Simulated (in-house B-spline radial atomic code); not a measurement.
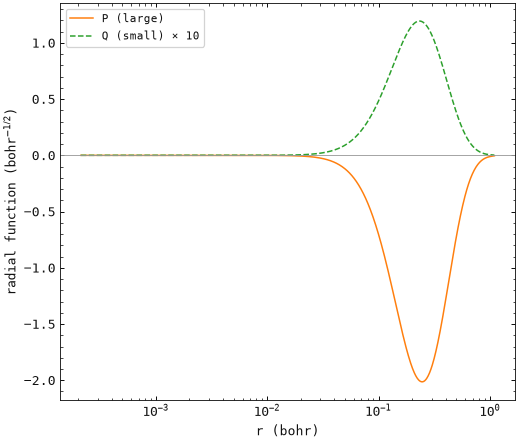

The americium ion Am⁴⁷⁺ in the configuration [Kr] 4d10 4f2 (open shells shared over both j by 2j + 1). All numbers are computed, not measured: Dirac-Hartree-Fock, average of configuration, Fermi nucleus, basis-set limit (an in-house B-spline radial code).

The plot shows the large and small radial components of one occupied spinor.

Q: Which spinor (n, l, j) is it?

Answer: It is 4f7/2. The spinor has κ = −4: the large component has l = 3 and 0 radial nodes, the small one has l = 4. The small component carries 0.34 % of the norm; ⟨r⟩ = 0.287 bohr and the eigenvalue is −2395 eV. The nodes of P give n − l − 1 and its extent picks the shell; Q has as many nodes as P for κ < 0 and one more for κ > 0.

Run time: a run of the calculation behind this took 0.79 s of wall time on one thread (processor not recorded).
